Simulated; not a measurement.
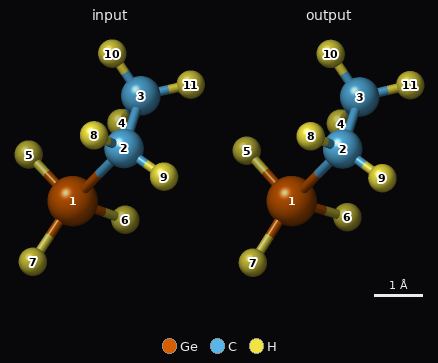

The structure of C2H8Ge before (left) and after (right) a constrained relaxation, at one scale.

The picture is a ball-and-stick view, seen from a free direction.

The reaction that was planned forms Ge1–H4 and breaks Ge1–C2, C3–H4 (atoms numbered from 1 in input order).

Method: RKS PBE0-D4/def2-SVP. Settings: held fixed: the distance between atoms 1 (Ge) and 4 (H), the distance between atoms 1 (Ge) and 2 (C), the distance between atoms 3 (C) and 4 (H), counting from 1; force threshold 0.08 eV/Å; at most 120 steps.

Q: Summarise the run.

A: The optimiser took 3 steps. The atom that moves furthest after the best rigid fit is H5 (0.11 Å). Largest moves by element: H 0.11 Å, C 0.03 Å, Ge 0.01 Å. Among the contacts that change: Ge1–H5 1.505 → 1.538 Å, C2–H8 1.081 → 1.095 Å, Ge1–H7 1.548 → 1.561 Å, C2–C3 1.505 → 1.514 Å. Among the angles between lasting bonds that change: C2–Ge1–H5 107.3° → 103.7°, H5–Ge1–H7 106.0° → 108.7°, H5–Ge1–H6 110.4° → 113.1°.

Run time: the PBE0-D4/def2-SVP run behind this (11 atoms in its input) took 4.9 s of wall time on 4 threads (processor not recorded). The program was a development build.
